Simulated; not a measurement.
**Molecular dynamics of Si2H5OF (part 1 of 4)**

The run: molecular dynamics of Si2H5OF. Method and program: RKS PBE-D4/6-31G*.

It belongs to a series of runs on one base structure; here: dynamics from the start. Figures and captions count atoms from 1; the log counts them from 0 in places.

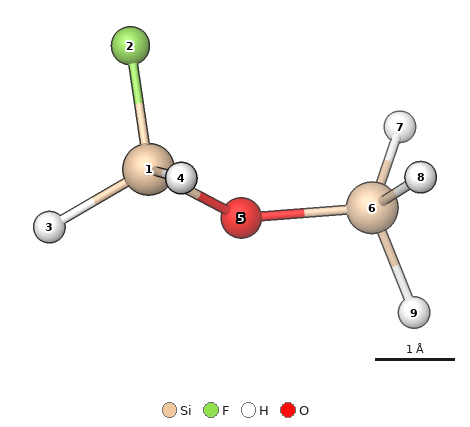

Fig. 1: The starting structure (ball-and-stick view, seen at a tilt; atoms are numbered from 1 in the order of the input). Bond lengths as drawn: F–Si 1.62 Å, H–Si 1.49 to 1.50 Å and O–Si 1.65 to 1.68 Å.

**Results in brief**

- outcome: finished
- mean temperature over the second half: 118 K
- trajectory: 100 steps, 25 fs
- ensemble: nvt_langevin
- temperature in the input: 200.0 K
- time step: 0.25 fs
- potential energy (last step): −20589.6278 eV
- mean-field energy (last step): −20589.4569 eV
- largest force (length of the vector) (last step): 1.454 eV/Å
- hardware: 1 thread of Arm Neoverse V1, 24 GiB of memory available, shared host
- wall time: 4 min
- peak memory: 0.14 GiB

**Notes**

So short a trajectory is not equilibrated. The logged temperature at the start can lie below the typed one, since it is counted over all degrees of freedom. The temperature stays far from the 200 K of the thermostat over the second half: the run isn't equilibrated.

**Input**
```yaml
crystal:
  periodic: [false, false, false]
  atoms:
    - { symbol: Si, position_ang: [0.054484, 0.036148, 0.023339] }
    - { symbol: F, position_ang: [0.172239, 0.636559, 1.524196] }
    - { symbol: H, position_ang: [1.383537, 0.16282, -0.642762] }
    - { symbol: H, position_ang: [-1.031242, 0.791059, -0.680581] }
    - { symbol: O, position_ang: [-0.319582, -1.572858, 0.076242] }
    - { symbol: Si, position_ang: [-1.656948, -2.506541, 0.464035] }
    - { symbol: H, position_ang: [-1.568811, -2.969089, 1.886279] }
    - { symbol: H, position_ang: [-2.923514, -1.719487, 0.280421] }
    - { symbol: H, position_ang: [-1.671564, -3.693911, -0.44637] }
basis:
  gaussian: { orbitals: "6-31G*" }
hamiltonian:
  xc: pbe
  dispersion: d4
md:
  timestep: 0.25
  n_steps: 100
  ensemble: nvt_langevin
  temperature: 200.0
  initial_velocities: maxwell_boltzmann
  seed: 116300
  friction: 0.001
```

Launched with:
```bash
dft run input.yaml --threads 1 --pin off --max-ram 2048MiB --backend cpu --events-out ev --progress --plain --runs-dir out
```

**Log**
```
Engine: dft, aarch64-unknown-linux-gnu
Functional definition: PBE
  parameter kappa = 0.804
  parameter beta = 0.06672455060314922
  exchange = pbe_x(kappa = kappa, mu = beta*pi^2/3)
  correlation = pbe_c(beta = beta)
899 factors; their error is unknown
mean field evaluation 1: about -20583.5147 eV, gradient 6.0e1 eV
mean field evaluation 2: about -20552.0318 eV, gradient 1.4e2 eV
mean field evaluation 4: about -20589.4004 eV, gradient 1.2e1 eV
mean field evaluation 8: about -20589.6372 eV, gradient 2.4e-1 eV
mean field evaluation 16: about -20589.5582 eV, gradient 3.2e-5 eV
mean field -20589.55817747 eV, -756.6523069183 hartree, gradient 3.2e-5 eV, S^2 0.000000; 0 other end points of the search recorded, 0 dependent functions left out
the calculation of the forces begins
reference -20589.55821887 eV, -756.6523084397 hartree; 25, 25 occupied and 53, 53 virtual orbitals, 899 factors
md step     0: t =     0.00 fs  T =   177.8 K  F+E_penalty+E_count = -20589.72875073 eV  E_kin = 0.206816 eV  (25 SCF iters)
these checks for a lower state are left out or cut short: starts, cluster_reference, orbital_swaps, neighbouring_geometries, increment
899 factors; their error is unknown
mean field -20589.55725052 eV, -756.6522728536 hartree, gradient 2.3e-5 eV, S^2 0.000000; 0 other end points of the search recorded, 0 dependent functions left out
the calculation of the forces begins
reference -20589.55729194 eV, -756.6522743757 hartree; 25, 25 occupied and 53, 53 virtual orbitals, 899 factors
md step     1: t =     0.25 fs  T =   176.7 K  F+E_penalty+E_count = -20589.72782033 eV  E_kin = 0.205607 eV  (22 SCF iters)
[... from here on the SCF iterations and repeated set-up lines of each step are left out, up to the last step ...]
md step     2: t =     0.50 fs  T =   170.9 K  F+E_penalty+E_count = -20589.72507325 eV  E_kin = 0.198863 eV  (21 SCF iters)
md step     3: t =     0.75 fs  T =   168.6 K  F+E_penalty+E_count = -20589.72059004 eV  E_kin = 0.196138 eV  (21 SCF iters)
md step     4: t =     1.00 fs  T =   165.1 K  F+E_penalty+E_count = -20589.71445586 eV  E_kin = 0.192058 eV  (21 SCF iters)
md step     5: t =     1.25 fs  T =   162.2 K  F+E_penalty+E_count = -20589.70680630 eV  E_kin = 0.188741 eV  (21 SCF iters)
md step     6: t =     1.50 fs  T =   153.7 K  F+E_penalty+E_count = -20589.69789311 eV  E_kin = 0.178771 eV  (21 SCF iters)
md step     7: t =     1.75 fs  T =   145.6 K  F+E_penalty+E_count = -20589.68809388 eV  E_kin = 0.169396 eV  (21 SCF iters)
md step     8: t =     2.00 fs  T =   138.4 K  F+E_penalty+E_count = -20589.67770331 eV  E_kin = 0.160991 eV  (21 SCF iters)
md step     9: t =     2.25 fs  T =   128.9 K  F+E_penalty+E_count = -20589.66717818 eV  E_kin = 0.149951 eV  (22 SCF iters)
md step    10: t =     2.50 fs  T =   121.8 K  F+E_penalty+E_count = -20589.65698821 eV  E_kin = 0.141658 eV  (22 SCF iters)
md step    11: t =     2.75 fs  T =   112.6 K  F+E_penalty+E_count = -20589.64756194 eV  E_kin = 0.131021 eV  (23 SCF iters)
md step    12: t =     3.00 fs  T =   105.1 K  F+E_penalty+E_count = -20589.63927534 eV  E_kin = 0.122320 eV  (22 SCF iters)
md step    13: t =     3.25 fs  T =    98.3 K  F+E_penalty+E_count = -20589.63245712 eV  E_kin = 0.114309 eV  (23 SCF iters)
md step    14: t =     3.50 fs  T =    94.4 K  F+E_penalty+E_count = -20589.62723897 eV  E_kin = 0.109764 eV  (19 SCF iters)
md step    15: t =     3.75 fs  T =    93.2 K  F+E_penalty+E_count = -20589.62360971 eV  E_kin = 0.108451 eV  (22 SCF iters)
md step    16: t =     4.00 fs  T =    91.4 K  F+E_penalty+E_count = -20589.62171150 eV  E_kin = 0.106385 eV  (22 SCF iters)
md step    17: t =     4.25 fs  T =    92.0 K  F+E_penalty+E_count = -20589.62155069 eV  E_kin = 0.107075 eV  (21 SCF iters)
md step    18: t =     4.50 fs  T =    92.0 K  F+E_penalty+E_count = -20589.62301553 eV  E_kin = 0.106977 eV  (21 SCF iters)
md step    19: t =     4.75 fs  T =    91.5 K  F+E_penalty+E_count = -20589.62587278 eV  E_kin = 0.106492 eV  (20 SCF iters)
md step    20: t =     5.00 fs  T =    93.3 K  F+E_penalty+E_count = -20589.62984839 eV  E_kin = 0.108551 eV  (22 SCF iters)
md step    21: t =     5.25 fs  T =    97.6 K  F+E_penalty+E_count = -20589.63465743 eV  E_kin = 0.113527 eV  (21 SCF iters)
md step    22: t =     5.50 fs  T =   104.8 K  F+E_penalty+E_count = -20589.63998039 eV  E_kin = 0.121948 eV  (21 SCF iters)
md step    23: t =     5.75 fs  T =   110.2 K  F+E_penalty+E_count = -20589.64537827 eV  E_kin = 0.128200 eV  (26 SCF iters)
md step    24: t =     6.00 fs  T =   114.9 K  F+E_penalty+E_count = -20589.65043101 eV  E_kin = 0.133622 eV  (21 SCF iters)
md step    25: t =     6.25 fs  T =   120.5 K  F+E_penalty+E_count = -20589.65489791 eV  E_kin = 0.140144 eV  (21 SCF iters)
md step    26: t =     6.50 fs  T =   124.8 K  F+E_penalty+E_count = -20589.65855103 eV  E_kin = 0.145148 eV  (22 SCF iters)
md step    27: t =     6.75 fs  T =   125.6 K  F+E_penalty+E_count = -20589.66113914 eV  E_kin = 0.146128 eV  (21 SCF iters)
md step    28: t =     7.00 fs  T =   125.8 K  F+E_penalty+E_count = -20589.66245890 eV  E_kin = 0.146367 eV  (21 SCF iters)
md step    29: t =     7.25 fs  T =   128.3 K  F+E_penalty+E_count = -20589.66235911 eV  E_kin = 0.149204 eV  (21 SCF iters)
md step    30: t =     7.50 fs  T =   127.3 K  F+E_penalty+E_count = -20589.66075255 eV  E_kin = 0.148086 eV  (21 SCF iters)
md step    31: t =     7.75 fs  T =   125.1 K  F+E_penalty+E_count = -20589.65765973 eV  E_kin = 0.145573 eV  (21 SCF iters)
md step    32: t =     8.00 fs  T =   119.2 K  F+E_penalty+E_count = -20589.65322818 eV  E_kin = 0.138641 eV  (21 SCF iters)
md step    33: t =     8.25 fs  T =   114.1 K  F+E_penalty+E_count = -20589.64761121 eV  E_kin = 0.132732 eV  (21 SCF iters)
md step    34: t =     8.50 fs  T =   110.1 K  F+E_penalty+E_count = -20589.64085350 eV  E_kin = 0.128051 eV  (21 SCF iters)
md step    35: t =     8.75 fs  T =   102.5 K  F+E_penalty+E_count = -20589.63312970 eV  E_kin = 0.119244 eV  (22 SCF iters)
md step    36: t =     9.00 fs  T =    94.7 K  F+E_penalty+E_count = -20589.62477331 eV  E_kin = 0.110172 eV  (21 SCF iters)
md step    37: t =     9.25 fs  T =    86.6 K  F+E_penalty+E_count = -20589.61610443 eV  E_kin = 0.100712 eV  (22 SCF iters)
md step    38: t =     9.50 fs  T =    79.3 K  F+E_penalty+E_count = -20589.60743080 eV  E_kin = 0.092204 eV  (22 SCF iters)
md step    39: t =     9.75 fs  T =    72.3 K  F+E_penalty+E_count = -20589.59903767 eV  E_kin = 0.084121 eV  (21 SCF iters)
md step    40: t =    10.00 fs  T =    63.7 K  F+E_penalty+E_count = -20589.59126304 eV  E_kin = 0.074066 eV  (21 SCF iters)
md step    41: t =    10.25 fs  T =    57.9 K  F+E_penalty+E_count = -20589.58446883 eV  E_kin = 0.067347 eV  (22 SCF iters)
md step    42: t =    10.50 fs  T =    52.0 K  F+E_penalty+E_count = -20589.57889001 eV  E_kin = 0.060503 eV  (23 SCF iters)
md step    43: t =    10.75 fs  T =    48.6 K  F+E_penalty+E_count = -20589.57476396 eV  E_kin = 0.056553 eV  (22 SCF iters)
md step    44: t =    11.00 fs  T =    45.8 K  F+E_penalty+E_count = -20589.57219642 eV  E_kin = 0.053304 eV  (18 SCF iters)
md step    45: t =    11.25 fs  T =    46.8 K  F+E_penalty+E_count = -20589.57129914 eV  E_kin = 0.054417 eV  (18 SCF iters)
md step    46: t =    11.50 fs  T =    46.4 K  F+E_penalty+E_count = -20589.57235498 eV  E_kin = 0.053944 eV  (19 SCF iters)
md step    47: t =    11.75 fs  T =    49.1 K  F+E_penalty+E_count = -20589.57543539 eV  E_kin = 0.057165 eV  (18 SCF iters)
md step    48: t =    12.00 fs  T =    53.7 K  F+E_penalty+E_count = -20589.58040864 eV  E_kin = 0.062493 eV  (26 SCF iters)
md step    49: t =    12.25 fs  T =    60.3 K  F+E_penalty+E_count = -20589.58705980 eV  E_kin = 0.070176 eV  (19 SCF iters)
md step    50: t =    12.50 fs  T =    68.5 K  F+E_penalty+E_count = -20589.59516039 eV  E_kin = 0.079632 eV  (23 SCF iters)
md step    51: t =    12.75 fs  T =    77.0 K  F+E_penalty+E_count = -20589.60438583 eV  E_kin = 0.089620 eV  (23 SCF iters)
md step    52: t =    13.00 fs  T =    85.1 K  F+E_penalty+E_count = -20589.61435422 eV  E_kin = 0.099040 eV  (21 SCF iters)
md step    53: t =    13.25 fs  T =    96.1 K  F+E_penalty+E_count = -20589.62478922 eV  E_kin = 0.111841 eV  (21 SCF iters)
md step    54: t =    13.50 fs  T =   103.9 K  F+E_penalty+E_count = -20589.63533441 eV  E_kin = 0.120917 eV  (21 SCF iters)
md step    55: t =    13.75 fs  T =   114.3 K  F+E_penalty+E_count = -20589.64555344 eV  E_kin = 0.132987 eV  (21 SCF iters)
md step    56: t =    14.00 fs  T =   122.3 K  F+E_penalty+E_count = -20589.65506513 eV  E_kin = 0.142224 eV  (21 SCF iters)
md step    57: t =    14.25 fs  T =   126.9 K  F+E_penalty+E_count = -20589.66345721 eV  E_kin = 0.147600 eV  (23 SCF iters)
md step    58: t =    14.50 fs  T =   133.7 K  F+E_penalty+E_count = -20589.67044263 eV  E_kin = 0.155504 eV  (22 SCF iters)
md step    59: t =    14.75 fs  T =   135.9 K  F+E_penalty+E_count = -20589.67580250 eV  E_kin = 0.158080 eV  (22 SCF iters)
md step    60: t =    15.00 fs  T =   139.8 K  F+E_penalty+E_count = -20589.67938790 eV  E_kin = 0.162671 eV  (23 SCF iters)
md step    61: t =    15.25 fs  T =   142.7 K  F+E_penalty+E_count = -20589.68107680 eV  E_kin = 0.166061 eV  (22 SCF iters)
md step    62: t =    15.50 fs  T =   142.3 K  F+E_penalty+E_count = -20589.68079625 eV  E_kin = 0.165497 eV  (23 SCF iters)
md step    63: t =    15.75 fs  T =   139.9 K  F+E_penalty+E_count = -20589.67863418 eV  E_kin = 0.162774 eV  (23 SCF iters)
md step    64: t =    16.00 fs  T =   136.3 K  F+E_penalty+E_count = -20589.67470191 eV  E_kin = 0.158558 eV  (23 SCF iters)
md step    65: t =    16.25 fs  T =   130.0 K  F+E_penalty+E_count = -20589.66920095 eV  E_kin = 0.151238 eV  (23 SCF iters)
md step    66: t =    16.50 fs  T =   125.6 K  F+E_penalty+E_count = -20589.66241300 eV  E_kin = 0.146115 eV  (23 SCF iters)
md step    67: t =    16.75 fs  T =   120.1 K  F+E_penalty+E_count = -20589.65465560 eV  E_kin = 0.139706 eV  (21 SCF iters)
md step    68: t =    17.00 fs  T =   115.2 K  F+E_penalty+E_count = -20589.64624391 eV  E_kin = 0.134073 eV  (21 SCF iters)
md step    69: t =    17.25 fs  T =   108.7 K  F+E_penalty+E_count = -20589.63760756 eV  E_kin = 0.126454 eV  (21 SCF iters)
md step    70: t =    17.50 fs  T =   101.3 K  F+E_penalty+E_count = -20589.62927068 eV  E_kin = 0.117839 eV  (21 SCF iters)
md step    71: t =    17.75 fs  T =    94.6 K  F+E_penalty+E_count = -20589.62170136 eV  E_kin = 0.110004 eV  (21 SCF iters)
md step    72: t =    18.00 fs  T =    89.7 K  F+E_penalty+E_count = -20589.61530849 eV  E_kin = 0.104295 eV  (26 SCF iters)
md step    73: t =    18.25 fs  T =    84.1 K  F+E_penalty+E_count = -20589.61049754 eV  E_kin = 0.097866 eV  (21 SCF iters)
md step    74: t =    18.50 fs  T =    80.6 K  F+E_penalty+E_count = -20589.60755113 eV  E_kin = 0.093747 eV  (21 SCF iters)
md step    75: t =    18.75 fs  T =    80.3 K  F+E_penalty+E_count = -20589.60660376 eV  E_kin = 0.093376 eV  (21 SCF iters)
md step    76: t =    19.00 fs  T =    83.0 K  F+E_penalty+E_count = -20589.60786723 eV  E_kin = 0.096567 eV  (21 SCF iters)
md step    77: t =    19.25 fs  T =    83.8 K  F+E_penalty+E_count = -20589.61120198 eV  E_kin = 0.097519 eV  (21 SCF iters)
md step    78: t =    19.50 fs  T =    87.2 K  F+E_penalty+E_count = -20589.61640726 eV  E_kin = 0.101451 eV  (22 SCF iters)
md step    79: t =    19.75 fs  T =    92.0 K  F+E_penalty+E_count = -20589.62321728 eV  E_kin = 0.107006 eV  (22 SCF iters)
md step    80: t =    20.00 fs  T =    98.1 K  F+E_penalty+E_count = -20589.63118258 eV  E_kin = 0.114165 eV  (22 SCF iters)
md step    81: t =    20.25 fs  T =   107.4 K  F+E_penalty+E_count = -20589.63996912 eV  E_kin = 0.124913 eV  (22 SCF iters)
md step    82: t =    20.50 fs  T =   115.2 K  F+E_penalty+E_count = -20589.64907410 eV  E_kin = 0.134051 eV  (22 SCF iters)
md step    83: t =    20.75 fs  T =   122.5 K  F+E_penalty+E_count = -20589.65811628 eV  E_kin = 0.142492 eV  (22 SCF iters)
md step    84: t =    21.00 fs  T =   129.0 K  F+E_penalty+E_count = -20589.66678294 eV  E_kin = 0.150121 eV  (21 SCF iters)
md step    85: t =    21.25 fs  T =   134.8 K  F+E_penalty+E_count = -20589.67471738 eV  E_kin = 0.156781 eV  (21 SCF iters)
md step    86: t =    21.50 fs  T =   140.8 K  F+E_penalty+E_count = -20589.68156927 eV  E_kin = 0.163766 eV  (21 SCF iters)
md step    87: t =    21.75 fs  T =   146.4 K  F+E_penalty+E_count = -20589.68711501 eV  E_kin = 0.170257 eV  (21 SCF iters)
md step    88: t =    22.00 fs  T =   153.1 K  F+E_penalty+E_count = -20589.69115634 eV  E_kin = 0.178150 eV  (21 SCF iters)
md step    89: t =    22.25 fs  T =   158.4 K  F+E_penalty+E_count = -20589.69345747 eV  E_kin = 0.184219 eV  (22 SCF iters)
md step    90: t =    22.50 fs  T =   158.7 K  F+E_penalty+E_count = -20589.69389779 eV  E_kin = 0.184582 eV  (21 SCF iters)
md step    91: t =    22.75 fs  T =   157.4 K  F+E_penalty+E_count = -20589.69247797 eV  E_kin = 0.183077 eV  (21 SCF iters)
md step    92: t =    23.00 fs  T =   152.7 K  F+E_penalty+E_count = -20589.68928724 eV  E_kin = 0.177681 eV  (21 SCF iters)
md step    93: t =    23.25 fs  T =   147.6 K  F+E_penalty+E_count = -20589.68450401 eV  E_kin = 0.171730 eV  (21 SCF iters)
md step    94: t =    23.50 fs  T =   142.9 K  F+E_penalty+E_count = -20589.67829509 eV  E_kin = 0.166248 eV  (21 SCF iters)
md step    95: t =    23.75 fs  T =   135.0 K  F+E_penalty+E_count = -20589.67092732 eV  E_kin = 0.157068 eV  (21 SCF iters)
md step    96: t =    24.00 fs  T =   125.6 K  F+E_penalty+E_count = -20589.66273502 eV  E_kin = 0.146173 eV  (21 SCF iters)
md step    97: t =    24.25 fs  T =   119.1 K  F+E_penalty+E_count = -20589.65397066 eV  E_kin = 0.138536 eV  (26 SCF iters)
md step    98: t =    24.50 fs  T =   111.2 K  F+E_penalty+E_count = -20589.64498514 eV  E_kin = 0.129345 eV  (22 SCF iters)
md step    99: t =    24.75 fs  T =   102.1 K  F+E_penalty+E_count = -20589.63615281 eV  E_kin = 0.118743 eV  (22 SCF iters)
these checks for a lower state are left out or cut short: starts, cluster_reference, orbital_swaps, neighbouring_geometries, increment
899 factors; their error is unknown
mean field evaluation 672: about -20589.5361 eV, gradient 1.8e-1 eV
mean field -20589.45687428 eV, -756.6485840946 hartree, gradient 8.9e-6 eV, S^2 0.000000; 0 other end points of the search recorded, 0 dependent functions left out
the calculation of the forces begins
reference -20589.45691552 eV, -756.6485856104 hartree; 25, 25 occupied and 53, 53 virtual orbitals, 899 factors
899 factors; their error is unknown
mean field -20589.45687428 eV, -756.6485840946 hartree, gradient 8.9e-6 eV, S^2 0.000000; 1 other end points of the search recorded, 0 dependent functions left out
the calculation of the forces begins
reference -20589.45691552 eV, -756.6485856104 hartree; 25, 25 occupied and 53, 53 virtual orbitals, 899 factors
md step   100: t =    25.00 fs  T =    95.0 K  F+E_penalty+E_count = -20589.62780752 eV  E_kin = 0.110466 eV  (26 SCF iters)
```

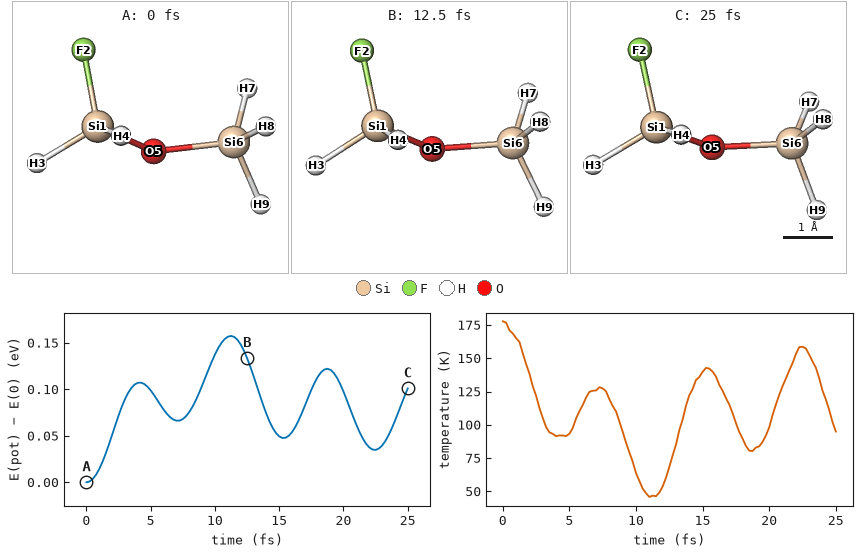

Fig. 2: Frames of the molecular dynamics (ball-and-stick, seen at a tilt) above the curves, on which the letters mark them. The trajectory kept here has 101 frames over 25 fs. The temperature starts at 178 K, ranges from 46 to 178 K and averages 118 K over the second half. The potential energy ends 0.101 eV above its first value. After an unweighted best fit of the last frame on the first, the root-mean-square displacement is 0.12 Å, and H7 has moved furthest (0.19 Å).

```
Total energy: -20589.62784877 eV, -756.6548672913 hartree
Atom 0 at     0.044579     0.017764    -0.004295 Å, force     1.232947     0.080047     0.766580 eV/Å
Atom 1 at     0.160847     0.706205     1.483909 Å, force    -0.067701    -0.211002    -0.630607 eV/Å
Atom 2 at     1.465815     0.110642    -0.643575 Å, force    -1.046045    -0.051442     0.276066 eV/Å
Atom 3 at    -1.048937     0.733749    -0.713501 Å, force    -0.080094    -0.000336    -0.211615 eV/Å
Atom 4 at    -0.305454    -1.590266     0.201096 Å, force     0.417850     0.580278    -0.275274 eV/Å
Atom 5 at    -1.650009    -2.521320     0.463146 Å, force    -0.678324    -0.072762    -0.765536 eV/Å
Atom 6 at    -1.543138    -3.189552     1.750864 Å, force    -0.001804    -0.248286     0.802696 eV/Å
Atom 7 at    -2.919729    -1.675859     0.387485 Å, force     0.320780    -0.255179     0.026464 eV/Å
Atom 8 at    -1.675770    -3.612499    -0.576259 Å, force    -0.097609     0.178682     0.011226 eV/Å
Dipole moment:    -0.165769    -0.058570    -0.221884 e Å
```

**Trajectory as extended XYZ (Å, eV, eV/Å), 82 of the 101 frames kept, from step=0 to step=100**
```
9
Properties=species:S:1:pos:R:3:forces:R:3 step=0 time_fs=0.0 energy=-20589.72875 temperature=177.8
Si    0.0545    0.0361    0.0233   -0.0017   0.0004  -0.0047
F     0.1722    0.6366    1.5242    0.0020   0.0000   0.0011
H     1.3835    0.1628   -0.6428    0.0001  -0.0012   0.0006
H    -1.0312    0.7911   -0.6806    0.0014  -0.0037   0.0015
O    -0.3196   -1.5729    0.0762   -0.0054   0.0047   0.0047
Si   -1.6569   -2.5065    0.4640    0.0040  -0.0010  -0.0004
H    -1.5688   -2.9691    1.8863   -0.0010   0.0016  -0.0020
H    -2.9235   -1.7195    0.2804    0.0009  -0.0015   0.0006
H    -1.6716   -3.6939   -0.4464   -0.0003   0.0007  -0.0014
9
Properties=species:S:1:pos:R:3:forces:R:3 step=1 time_fs=0.2 energy=-20589.72782 temperature=176.7
Si    0.0542    0.0363    0.0236   -0.1246  -0.0074  -0.0187
F     0.1722    0.6367    1.5231   -0.0020   0.0194   0.0338
H     1.3766    0.1602   -0.6406    0.1172   0.0130  -0.0511
H    -1.0300    0.7919   -0.6868    0.0214  -0.0223   0.0323
O    -0.3190   -1.5726    0.0776   -0.0192  -0.0182   0.0062
Si   -1.6568   -2.5070    0.4638    0.0456  -0.0175   0.0929
H    -1.5692   -2.9703    1.8914   -0.0051   0.0218  -0.0904
H    -2.9190   -1.7178    0.2812   -0.0414   0.0194  -0.0027
H    -1.6760   -3.6923   -0.4483    0.0082  -0.0083  -0.0023
```
